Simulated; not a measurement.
CF2S (SMILES FC#SF)

```xyz
4

C     0.1565    1.2997    0.0292
F     0.3933    1.0217   -1.2067
F    -1.6274   -0.7751    0.9903
S    -0.7001    0.6493    1.1833
```

Geometry: B3LYP-D3(BJ)/def2-SVP.

The calculation used isolated molecule in a Gaussian basis; Kohn-Sham density functional theory, functional PBE0.

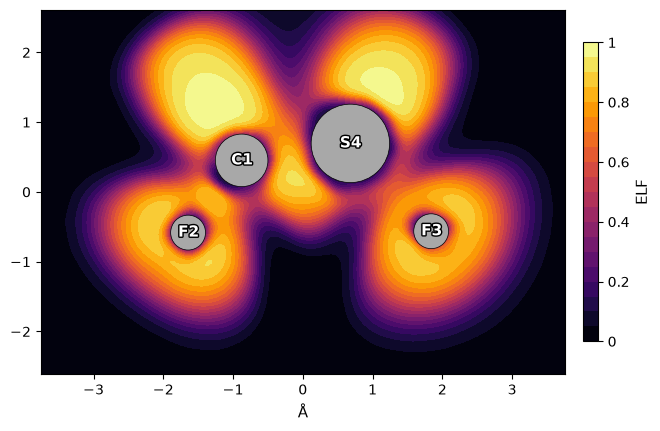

Figure 1. Electron localisation function on the molecular plane. Grey discs cover the atomic cores.

> What does the map show?

The section cuts through C, F and S sites. C–F (1.29 Å): the ELF peaks at about 0.85 between the atoms; a shared but strongly polarised pair. C–S (1.58 Å): the ELF peaks at about 0.85 between the atoms (a covalent bond). S–F (1.71 Å): the ELF peaks at about 0.80 between the atoms (a shared but strongly polarised pair). The ELF also peaks beside F2, F3, C1 and S4, away from the bonds: lone-pair regions.

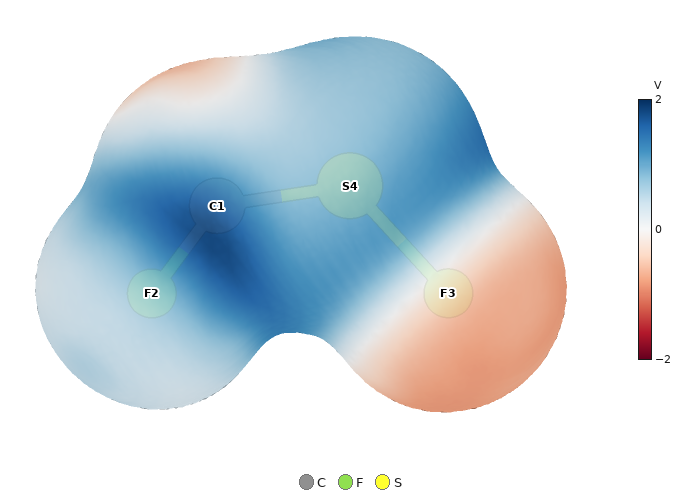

Figure 2. The electrostatic potential painted on the density surface at 0.004 e/bohr³, seen across its widest extent; red is negative and blue positive.

> Where is the surface potential most negative and most positive?

The most negative region (about −0.8 V) lies over F3, the most positive (about +1.8 V) over C1.

> How polar is the molecule by this calculation?

Its dipole moment is 0.94 D.

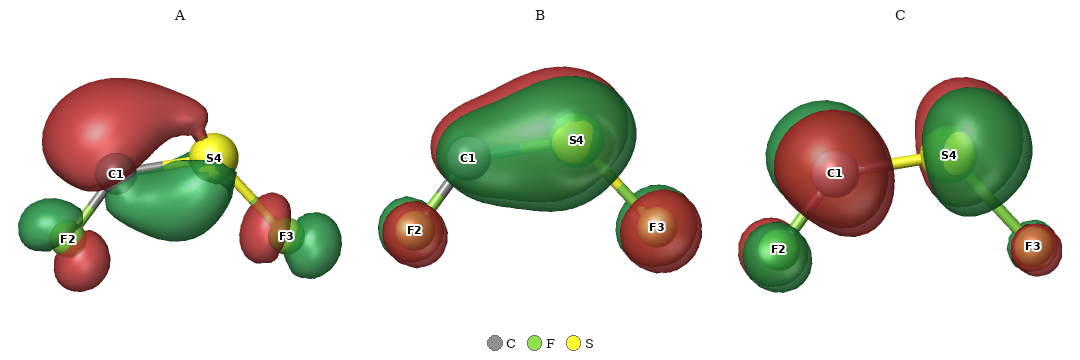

Figure 3. Three frontier orbitals at ±0.15 Å⁻³ᐟ² (green and red are the two phases), in no order.

> Which picture is the HOMO−1, the HOMO and the LUMO?

B is the HOMO−1 (−9.47 eV). It lies mainly on S4 (about 50 %), C1 (about 20 %), F3 (about 20 %) and F2 (about 10 %); it changes sign across the molecular plane (π type); π-bonding across C1–S4; π-antibonding (a node) across C1–F2 and F3–S4. A is the HOMO (−8.28 eV). By Hirshfeld shares it lies mainly on C1 (about 50 %), S4 (about 25 %), F3 (about 15 %) and F2 (about 15 %); it is symmetric in the molecular plane (an in-plane orbital: σ, lone-pair or in-plane π type). C is the LUMO (−2.32 eV). Its weight (Hirshfeld) is mainly on C1 (about 45 %), S4 (about 40 %) and F2 (about 10 %); it changes sign across the molecular plane (π type); π-antibonding (a node) across C1–S4.

> What is the HOMO–LUMO gap?

5.96 eV between the orbital energies.

Cost: the run behind this (4 atoms in its input) took 3.9 s of wall time on one thread of Intel Xeon Platinum 8375C (Ice Lake). The command was `dft run input.yaml --threads 1 --pin off --max-ram 2610MiB --events-out events.jsonl --progress --plain --runs-dir runs`. The host was shared, so the time is rough. The program was a development build.
